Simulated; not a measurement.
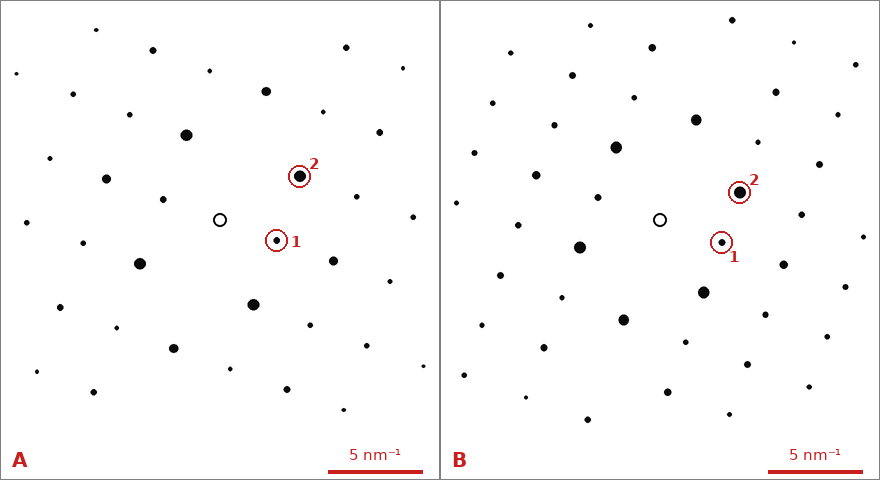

Kinematic electron diffraction patterns (200 kV, B = 0.5 Å², same scale) along [110] of the run's own cell, for the start and the end of one relaxation of Si2F with DFT, PAW plane waves, pbe. k mesh 5×5×5. The start is a generated model structure, and the relaxation ends in the nearest stationary point of its symmetry, not necessarily the ground state. Spot 1 is -1 1 0 and spot 2 is -1 1 1 in both.

Start structure:

```yaml
crystal:
  lattice:
    - [3.57662, 0.00000, 0.00000]
    - [1.78831, -7.09556, 0.00000]
    - [0.00000, 0.00000, -3.52855]
  atoms:
    - { symbol: Si, position: [0.75000, 0.50000, 0.75000] }
    - { symbol: Si, position: [0.25000, 0.50000, 0.25000] }
    - { symbol: F, position: [0.10400, 0.79200, 0.75000] }
    - { symbol: F, position: [0.89600, 0.20800, 0.25000] }
    - { symbol: Si, position: [0.43900, 0.12200, 0.75000] }
    - { symbol: Si, position: [0.56100, 0.87800, 0.25000] }
```

Which pattern belongs to the start structure, and which to the relaxed one?

B is the start: its cell gives d(1) = 2.853 Å, d(2) = 2.219 Å and an angle of 39.0°. A is the relaxed structure, with d(1) = 3.110 Å (+9.0 %), d(2) = 2.058 Å (-7.2 %) and 48.6°.

What did the relaxation do to the structure and the energy?

The volume changed by -6.5 % to 13.95 Å³ an atom; with the mean shift removed, the atoms moved by up to 0.49 Å relative to the cell; the space group stayed Cmcm (No. 63); the free energy fell by 350 meV an atom. Relaxed cell: a = 3.848 Å, b = 8.155 Å, c = 2.744 Å, α = 90.00°, β = 90.00°, γ = 76.35°.

Run time: the run behind this (6 atoms in its input) took 60 s of wall time on 2 threads of Arm Neoverse V1. The command was `dft run input.yaml --threads 2 --pin off --max-ram 3584MiB --backend cpu --events-out ev --progress --plain --runs-dir out`. The host was shared with other jobs. The program was a development build.
